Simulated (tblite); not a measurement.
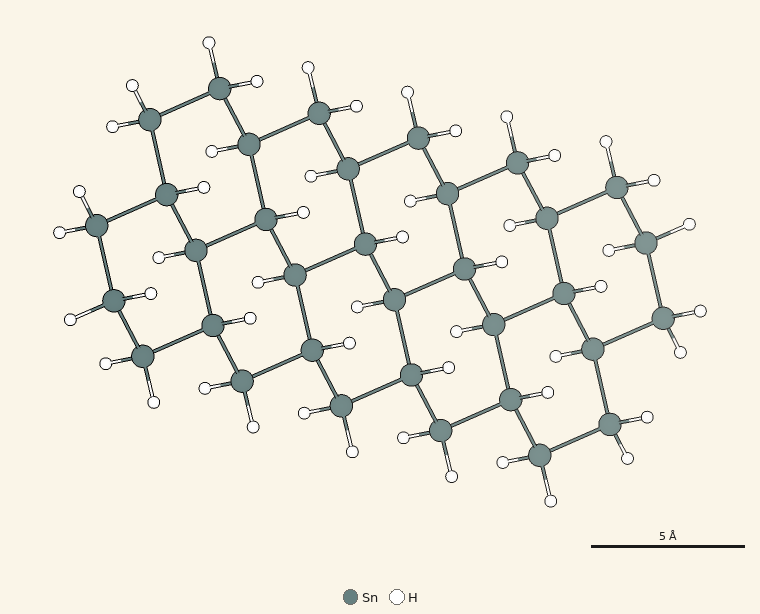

Fig. 1: The starting structure (ball-and-stick view, seen at an oblique angle). Sticks mark near contacts.

Sn$_{34}$H$_{50}$: geometry relaxation

- system: Sn$_{34}$H$_{50}$
- method: GFN1-xTB geometry optimisation, gas phase (tblite 0.8.0)

The input:
```
{"job": {"kind": "relax", "xc": "GFN1-xTB", "basis": "xTB"}, "charge": 0, "multiplicity": 1}
Sn    -5.735600     3.312500    -0.451600
Sn    -8.039900     4.642600     0.443100
Sn   -10.327700     3.312000    -0.449000
Sn   -10.333600     0.667300     0.443800
Sn    -8.037700    -0.664100    -0.446600
Sn    -5.743800     0.662400     0.447400
Sn    10.333000    -0.661200    -0.453300
Sn     8.040100     0.665600     0.451500
Sn     5.743200    -0.665000    -0.450400
Sn     5.737700    -3.315100     0.451600
Sn     8.034600    -4.641200    -0.452100
Sn    10.330400    -3.316300     0.450000
Sn     3.440900     3.315000    -0.445000
Sn     1.150300     4.639400     0.447300
Sn    -1.150300     3.319400    -0.449800
Sn    -1.150000     0.663500     0.456300
Sn     1.148500    -0.661000    -0.449100
Sn     3.443200     0.659500     0.449000
Sn   -12.629700    -0.661100    -0.447500
Sn   -12.626300    -3.313400     0.452700
Sn   -10.335200    -4.636200    -0.448500
Sn    -8.037600    -3.312800     0.449800
Sn     8.040100     3.318900    -0.443400
Sn     5.736300     4.635700     0.448500
Sn    -3.443800     4.642600     0.450900
Sn    -3.450400    -0.663800    -0.447500
Sn    -3.443600    -3.312000     0.449300
Sn    -1.148700    -4.639400    -0.448800
Sn     1.148700    -3.313900     0.448000
Sn     3.445400    -4.639600    -0.446600
Sn    -5.736900    -4.639400    -0.451100
Sn    12.627200     3.315600    -0.449800
Sn    10.331900     4.640100     0.448100
Sn    12.631200     0.661600     0.453700
H     -5.739300     3.316100    -2.173300
H     -8.036200     4.642200     2.167100
H     -8.037500     6.263000    -0.123800
H    -10.332000     3.316800    -2.172600
H    -11.737200     4.121800     0.119600
H    -10.337700     0.666300     2.171200
H     -8.036800    -0.665200    -2.166200
H     -5.734600     0.657300     2.173700
H     10.337800    -0.661900    -2.173600
H      8.039300     0.662400     2.168200
H      5.736800    -0.661200    -2.167600
H      5.738600    -3.312700     2.166600
H      8.039100    -4.639900    -2.170600
H      8.036400    -6.260300     0.122000
H     10.334500    -3.313900     2.170200
H     11.740200    -4.125000    -0.117700
H      3.443400     3.307000    -2.166900
H      1.154700     4.641300     2.169700
H      1.147700     6.262500    -0.119600
H     -1.151500     3.312700    -2.173000
H     -1.147400     0.662000     2.171500
H      1.147600    -0.659900    -2.169400
H      3.450900     0.657200     2.168100
H    -12.626400    -0.655300    -2.170700
H    -14.034400     0.147900     0.123700
H    -12.630000    -3.312300     2.169000
H    -14.038300    -4.124800    -0.118200
H    -10.329000    -4.640300    -2.171900
H    -10.331200    -6.262200     0.120500
H     -8.036900    -3.310800     2.171100
H      8.042400     3.317600    -2.168000
H      5.735600     4.641800     2.171300
H      5.742900     6.266000    -0.120900
H     -3.441800     4.638300     2.175900
H     -3.448300     6.257600    -0.124700
H     -3.447000    -0.666300    -2.164100
H     -3.445300    -3.318300     2.173300
H     -1.149900    -4.643700    -2.167400
H     -1.146200    -6.264200     0.123900
H      1.148500    -3.309400     2.171500
H      3.449000    -4.639700    -2.173700
H      3.451600    -6.264500     0.119100
H     -5.742600    -4.640600    -2.169300
H     -5.739900    -6.260900     0.125100
H     12.628700     3.310600    -2.173500
H     14.032500     4.120700     0.122200
H     10.331400     4.639100     2.170000
H     10.328700     6.260300    -0.117700
H     12.631000     0.661600     2.175400
H     14.030600    -0.149600    -0.120400
```

The first line tells a small driver script what to run in tblite; the rest is the geometry in Å.

Command:
```bash
OMP_NUM_THREADS=8 python <driver script> task.json out
```

What the program printed:
```
step      E/eV     max force
  0   -3070.12219    0.916
  1   -3070.37624    0.662
  2   -3070.99016    0.612
  3   -3071.18516    0.658
  4   -3071.67885    0.550
  5   -3071.85572    0.335
  6   -3071.92796    0.305
  7   -3071.97690    0.284
  8   -3072.06558    0.419
  9   -3072.18776    0.575
 10   -3072.32382    0.549
 11   -3072.43188    0.417
 12   -3072.52190    0.356
 13   -3072.60405    0.360
 14   -3072.67352    0.405
 15   -3072.72958    0.332
 16   -3072.77117    0.185
 17   -3072.79548    0.157
 18   -3072.81381    0.179
 19   -3072.84005    0.236
 20   -3072.87602    0.303
 21   -3072.92029    0.325
 22   -3072.97130    0.314
 23   -3073.01466    0.273
 24   -3073.04665    0.274
 25   -3073.07751    0.291
 26   -3073.12141    0.308
 27   -3073.18375    0.445
 28   -3073.24418    0.504
 29   -3073.29526    0.427
 30   -3073.33783    0.328
 31   -3073.37271    0.272
 32   -3073.40244    0.229
 33   -3073.42862    0.225
 34   -3073.45062    0.216
 35   -3073.47028    0.189
 36   -3073.48789    0.175
 37   -3073.50370    0.226
 38   -3073.51914    0.225
 39   -3073.53509    0.187
 40   -3073.55085    0.187
 41   -3073.56591    0.156
 42   -3073.58054    0.158
 43   -3073.59548    0.213
 44   -3073.61163    0.235
 45   -3073.62902    0.243
 46   -3073.64662    0.244
 47   -3073.66251    0.181
 48   -3073.67446    0.138
 49   -3073.68206    0.114
 50   -3073.68785    0.104
 51   -3073.69405    0.102
 52   -3073.70037    0.115
 53   -3073.70571    0.106
 54   -3073.71015    0.088
 55   -3073.71495    0.105
 56   -3073.72099    0.119
 57   -3073.72785    0.117
 58   -3073.73427    0.108
 59   -3073.73962    0.095
 60   -3073.74438    0.091
 61   -3073.74884    0.089
 62   -3073.75297    0.091
 63   -3073.75723    0.093
 64   -3073.76273    0.112
 65   -3073.76997    0.130
 66   -3073.77821    0.147
 67   -3073.78598    0.117
 68   -3073.79251    0.109
 69   -3073.79776    0.091
 70   -3073.80173    0.085
 71   -3073.80488    0.078
 72   -3073.80806    0.073
 73   -3073.81196    0.088
 74   -3073.81665    0.109
 75   -3073.82167    0.116
 76   -3073.82653    0.107
 77   -3073.83088    0.099
 78   -3073.83437    0.078
 79   -3073.83683    0.062
 80   -3073.83870    0.066
 81   -3073.84056    0.068
 82   -3073.84272    0.070
 83   -3073.84506    0.082
 84   -3073.84732    0.090
 85   -3073.84932    0.073
 86   -3073.85095    0.046
 87   -3073.85214    0.047
 88   -3073.85301    0.045
 89   -3073.85380    0.040
 90   -3073.85465    0.044
 91   -3073.85543    0.038
 92   -3073.85600    0.037
 93   -3073.85640    0.032
 94   -3073.85679    0.022
 95   -3073.85724    0.027
 96   -3073.85774    0.036
 97   -3073.85826    0.038
 98   -3073.85877    0.034
 99   -3073.85923    0.031
100   -3073.85959    0.029
101   -3073.85986    0.023
102   -3073.86008    0.021
103   -3073.86029    0.023
104   -3073.86047    0.026
105   -3073.86063    0.025
106   -3073.86081    0.022
107   -3073.86104    0.022
108   -3073.86134    0.029
109   -3073.86168    0.034
110   -3073.86201    0.035
111   -3073.86228    0.022
112   -3073.86248    0.019
```

Trajectory as extended XYZ (Å, eV, eV/Å), 2 of the 24 frames kept, from step=0 to step=112:
```
84
Properties=species:S:1:pos:R:3:forces:R:3 step=0 energy=-3070.12219
Sn   -5.7356    3.3125   -0.4516   -0.1090   0.2290   0.6840
Sn   -8.0399    4.6426    0.4431    0.0520  -0.2850  -0.4550
Sn  -10.3277    3.3120   -0.4490    0.1480  -0.0230   0.4320
Sn  -10.3336    0.6673    0.4438   -0.1620   0.0400  -0.5410
Sn   -8.0377   -0.6641   -0.4466   -0.0770  -0.0310   0.7690
Sn   -5.7438    0.6624    0.4474   -0.0050   0.0700  -0.7030
Sn   10.3330   -0.6612   -0.4533    0.1940  -0.1480   0.6930
Sn    8.0401    0.6656    0.4515    0.0230   0.0340  -0.8420
Sn    5.7432   -0.6650   -0.4504    0.0090  -0.0310   0.8430
Sn    5.7377   -3.3151    0.4516    0.0850  -0.1730  -0.7470
Sn    8.0346   -4.6412   -0.4521    0.0480   0.2800   0.5520
Sn   10.3304   -3.3163    0.4500   -0.2130   0.1160  -0.5320
Sn    3.4409    3.3150   -0.4450    0.0180   0.1040   0.6380
Sn    1.1503    4.6394    0.4473   -0.0490  -0.3060  -0.5550
Sn   -1.1503    3.3194   -0.4498    0.0210   0.1130   0.6800
Sn   -1.1500    0.6635    0.4563   -0.0170   0.0880  -0.9120
Sn    1.1485   -0.6610   -0.4491   -0.0470  -0.0830   0.8080
Sn    3.4432    0.6595    0.4490    0.0660   0.0960  -0.8110
Sn  -12.6297   -0.6611   -0.4475    0.2180  -0.2210   0.4460
Sn  -12.6263   -3.3134    0.4527    0.0210   0.0710  -0.4870
Sn  -10.3352   -4.6362   -0.4485   -0.0280   0.2320   0.4570
Sn   -8.0376   -3.3128    0.4498    0.0060  -0.2310  -0.6570
Sn    8.0401    3.3189   -0.4434   -0.0250   0.1450   0.5910
Sn    5.7363    4.6357    0.4485    0.0490  -0.2280  -0.5660
Sn   -3.4438    4.6426    0.4509   -0.0170  -0.3890  -0.5300
Sn   -3.4504   -0.6638   -0.4475    0.0520  -0.0280   0.8410
Sn   -3.4436   -3.3120    0.4493    0.0030  -0.2050  -0.6370
Sn   -1.1487   -4.6394   -0.4488    0.0060   0.3010   0.6290
Sn    1.1487   -3.3139    0.4480   -0.0100  -0.1670  -0.6570
Sn    3.4454   -4.6396   -0.4466   -0.0130   0.3020   0.5080
Sn   -5.7369   -4.6394   -0.4511   -0.0510   0.3440   0.6340
Sn   12.6272    3.3156   -0.4498   -0.1230  -0.1340   0.3930
Sn   10.3319    4.6401    0.4481    0.1130  -0.2820  -0.4310
Sn   12.6312    0.6616    0.4537   -0.2700   0.2500  -0.4880
H    -5.7393    3.3161   -2.1733    0.0040  -0.0120   0.0600
H    -8.0362    4.6422    2.1671   -0.0100   0.2670  -0.2680
H    -8.0375    6.2630   -0.1238   -0.0180   0.0590   0.3460
H   -10.3320    3.3168   -2.1726   -0.2200   0.1290   0.2680
H   -11.7372    4.1218    0.1196    0.0060   0.0080  -0.3600
H   -10.3377    0.6663    2.1712    0.0080   0.0050  -0.1360
H    -8.0368   -0.6652   -2.1662    0.0010  -0.0020   0.0560
H    -5.7346    0.6573    2.1737   -0.0040   0.0120  -0.1240
H    10.3378   -0.6619   -2.1736   -0.0060   0.0040   0.0540
H     8.0393    0.6624    2.1682    0.0030   0.0010  -0.0210
H     5.7368   -0.6612   -2.1676    0.0050  -0.0110   0.0190
H     5.7386   -3.3127    2.1666    0.0070   0.0050   0.0120
H     8.0391   -4.6399   -2.1706    0.0030  -0.2710   0.2090
H     8.0364   -6.2603    0.1220    0.0130  -0.0500  -0.3600
H    10.3345   -3.3139    2.1702    0.2200  -0.1340  -0.2280
H    11.7402   -4.1250   -0.1177    0.0010  -0.0120   0.3580
H     3.4434    3.3070   -2.1669    0.0000  -0.0030   0.0610
H     1.1547    4.6413    2.1697   -0.0050   0.2860  -0.2410
H     1.1477    6.2625   -0.1196    0.0050   0.0430   0.3800
H    -1.1515    3.3127   -2.1730   -0.0010  -0.0080   0.0710
H    -1.1474    0.6620    2.1715   -0.0010   0.0110   0.0110
H     1.1476   -0.6599   -2.1694    0.0000  -0.0090   0.0510
H     3.4509    0.6572    2.1681   -0.0100   0.0100  -0.0390
H   -12.6264   -0.6553   -2.1707   -0.2380   0.1170   0.2730
H   -14.0344    0.1479    0.1237   -0.0190  -0.0160  -0.3470
H   -12.6300   -3.3123    2.1690   -0.2040  -0.1200  -0.1940
H   -14.0383   -4.1248   -0.1182    0.0360   0.0220   0.3540
H   -10.3290   -4.6403   -2.1719   -0.0190  -0.2590   0.2720
H   -10.3312   -6.2622    0.1205   -0.0320   0.0330  -0.3580
H    -8.0369   -3.3108    2.1711   -0.0050   0.0090  -0.0610
H     8.0424    3.3176   -2.1680    0.0020  -0.0100   0.1000
H     5.7356    4.6418    2.1713    0.0020   0.2790  -0.2440
H     5.7429    6.2660   -0.1209   -0.0010  -0.0430   0.3960
H    -3.4418    4.6383    2.1759   -0.0040   0.2960  -0.2720
H    -3.4483    6.2576   -0.1247   -0.0040   0.0980   0.3740
H    -3.4470   -0.6663   -2.1641    0.0030  -0.0130   0.0110
H    -3.4453   -3.3183    2.1733   -0.0030   0.0130  -0.0850
H    -1.1499   -4.6437   -2.1674    0.0010  -0.2880   0.1960
H    -1.1462   -6.2642    0.1239   -0.0030  -0.0080  -0.3940
H     1.1485   -3.3094    2.1715    0.0020   0.0070  -0.0750
H     3.4490   -4.6397   -2.1737    0.0010  -0.2830   0.2910
H     3.4516   -6.2645    0.1191    0.0010  -0.0290  -0.3800
H    -5.7426   -4.6406   -2.1693    0.0010  -0.2910   0.1960
H    -5.7399   -6.2609    0.1251   -0.0070  -0.0210  -0.3880
H    12.6287    3.3106   -2.1735    0.2100   0.1250   0.2760
H    14.0325    4.1207    0.1222    0.0380   0.0280  -0.3310
H    10.3314    4.6391    2.1700    0.0140   0.2650  -0.2600
H    10.3287    6.2603   -0.1177    0.0320   0.0310   0.3390
H    12.6310    0.6616    2.1754    0.2340  -0.1270  -0.2580
H    14.0306   -0.1496   -0.1204    0.0430   0.0070   0.3430
84
Properties=species:S:1:pos:R:3:forces:R:3 step=112 energy=-3073.86248
Sn   -6.1907    3.5286   -0.0713    0.0090   0.0070   0.0040
Sn   -8.6626    4.7908    0.4090   -0.0080  -0.0040  -0.0030
Sn  -10.9060    3.2997   -0.4408   -0.0040  -0.0120  -0.0020
Sn  -11.0854    0.5556    0.1263    0.0010   0.0100  -0.0050
Sn   -8.4910   -0.4694   -0.2406   -0.0140   0.0000  -0.0050
Sn   -6.0056    0.7546    0.2771    0.0000   0.0000  -0.0070
Sn   11.0763   -0.5477   -0.1229    0.0030  -0.0090   0.0090
Sn    8.4834    0.4789    0.2413    0.0110   0.0110   0.0050
Sn    6.0059   -0.7589   -0.2780    0.0010  -0.0050   0.0100
Sn    6.1939   -3.5327    0.0710   -0.0020  -0.0080  -0.0070
Sn    8.6685   -4.7903   -0.4094    0.0060   0.0020   0.0030
Sn   10.9063   -3.2920    0.4422    0.0020   0.0110   0.0010
Sn    3.3927    3.4589   -0.0968   -0.0050   0.0000   0.0060
Sn    0.9857    4.8443    0.4172    0.0060  -0.0040  -0.0010
Sn   -1.4108    3.4630   -0.1049    0.0080   0.0020   0.0050
Sn   -1.2161    0.6863    0.2407   -0.0050  -0.0150  -0.0100
Sn    1.2085   -0.6828   -0.2373    0.0050   0.0000   0.0050
Sn    3.6319    0.6806    0.2335   -0.0070  -0.0030  -0.0040
Sn  -13.4036   -0.9748   -0.4467    0.0050   0.0040   0.0000
Sn  -12.9629   -3.6130    0.4649    0.0120  -0.0100   0.0030
Sn  -10.4691   -4.6801   -0.3311   -0.0150  -0.0030   0.0030
Sn   -8.0953   -3.2231    0.1406   -0.0040  -0.0060  -0.0080
Sn    8.0974    3.2346   -0.1381    0.0030   0.0080   0.0000
Sn    5.8137    4.7951    0.4264    0.0080  -0.0070  -0.0070
Sn   -3.7822    4.8903    0.4501   -0.0070  -0.0030  -0.0010
Sn   -3.6325   -0.6884   -0.2347    0.0030   0.0020   0.0050
Sn   -3.3903   -3.4672    0.0965   -0.0030   0.0040  -0.0060
Sn   -0.9809   -4.8483   -0.4166    0.0020   0.0060   0.0030
Sn    1.4119   -3.4604    0.1082   -0.0090   0.0050  -0.0030
Sn    3.7826   -4.8879   -0.4511   -0.0010   0.0080   0.0030
Sn   -5.8181   -4.7937   -0.4233   -0.0080   0.0080   0.0090
Sn   12.9694    3.6054   -0.4622   -0.0030   0.0040  -0.0040
Sn   10.4798    4.6796    0.3295    0.0020   0.0050  -0.0020
Sn   13.4053    0.9655    0.4467   -0.0030   0.0090  -0.0030
H    -6.0749    3.6132   -1.7880    0.0000   0.0010  -0.0040
H    -8.6571    5.0292    2.1017    0.0000  -0.0050   0.0050
H    -8.5046    6.4486   -0.0053   -0.0020   0.0070  -0.0010
H   -10.8433    3.6501   -2.1129   -0.0010   0.0080   0.0060
H   -12.1457    4.4245   -0.0575    0.0090  -0.0050   0.0000
H   -11.0446    0.7619    1.8377    0.0000   0.0020  -0.0060
H    -8.4332   -0.5047   -1.9621    0.0070  -0.0020   0.0010
H    -6.0268    0.6851    1.9985    0.0050  -0.0010  -0.0030
H    11.0330   -0.7519   -1.8338    0.0040  -0.0050  -0.0010
H     8.4235    0.5179    1.9623   -0.0050  -0.0020   0.0020
H     6.0290   -0.6888   -1.9989   -0.0060   0.0010  -0.0010
H     6.0785   -3.6177    1.7876   -0.0020   0.0010   0.0040
H     8.6635   -5.0279   -2.1021    0.0000   0.0050  -0.0060
H     8.5077   -6.4486    0.0028    0.0030  -0.0070   0.0020
H    10.8428   -3.6430    2.1138    0.0000  -0.0100  -0.0020
H    12.1487   -4.4141    0.0612   -0.0060   0.0010  -0.0020
H     3.5132    3.5696   -1.8125    0.0010   0.0040  -0.0030
H     1.1182    5.2260    2.0788    0.0000  -0.0020   0.0010
H     1.2058    6.4530   -0.1405   -0.0030  -0.0020   0.0020
H    -1.3185    3.5743   -1.8220   -0.0020   0.0030  -0.0040
H    -1.2132    0.6487    1.9629    0.0010   0.0010   0.0050
H     1.2063   -0.6520   -1.9602   -0.0010   0.0020   0.0000
H     3.6508    0.6204    1.9555   -0.0030   0.0020  -0.0010
H   -13.4572   -0.7165   -2.1384    0.0010  -0.0040  -0.0040
H   -14.6375    0.1618   -0.0681    0.0020   0.0020   0.0020
H   -13.2470   -3.2558    2.1153    0.0070   0.0040   0.0090
H   -14.5606   -4.1507    0.1256   -0.0050  -0.0030  -0.0110
H   -10.9616   -4.9801   -1.9444    0.0010  -0.0010   0.0030
H   -10.8545   -6.2453    0.2631    0.0090   0.0080   0.0040
H    -8.2550   -3.3929    1.8490    0.0030  -0.0020   0.0050
H     8.2481    3.4075   -1.8476    0.0020  -0.0020   0.0010
H     6.0108    5.1643    2.0840    0.0040   0.0010  -0.0030
H     6.1317    6.3790   -0.1525    0.0060   0.0020   0.0040
H    -3.6370    5.2611    2.1131    0.0000   0.0020   0.0000
H    -3.5667    6.5002   -0.1048    0.0000   0.0030   0.0040
H    -3.6501   -0.6284   -1.9569    0.0030   0.0000   0.0030
H    -3.5125   -3.5761    1.8123    0.0000  -0.0040   0.0030
H    -1.1148   -5.2307   -2.0779    0.0000   0.0010  -0.0030
H    -1.2036   -6.4560    0.1428    0.0030   0.0000  -0.0020
H     1.3199   -3.5791    1.8252    0.0010   0.0000   0.0010
H     3.6351   -5.2586   -2.1134    0.0010  -0.0010  -0.0050
H     3.5660   -6.4971    0.1032    0.0000  -0.0100  -0.0010
H    -6.0221   -5.1640   -2.0803   -0.0020  -0.0020   0.0090
H    -6.1472   -6.3738    0.1610   -0.0030   0.0020  -0.0080
H    13.2529    3.2536   -2.1137   -0.0060  -0.0060  -0.0080
H    14.5655    4.1466   -0.1220    0.0050   0.0020   0.0110
H    10.9691    4.9792    1.9434    0.0000   0.0010   0.0000
H    10.8730    6.2425   -0.2644   -0.0120  -0.0020  -0.0070
H    13.4623    0.7085    2.1386    0.0020   0.0010   0.0000
H    14.6384   -0.1698    0.0616   -0.0050  -0.0040   0.0030
```

Key numbers:

- outcome: converged
- total energy: −3073.8625 eV
- HOMO: −10.36 eV
- LUMO: −9.94 eV
- point group: Ci
- dipole moment: 0.05 D
- hardware: 8 CPU threads, shared host
- wall time: 78 s (CPU time 91 s)
- peak memory: 0.14 GiB

Hardware used: 8 threads of Intel Xeon 6975P-C. The machine was shared with other jobs.
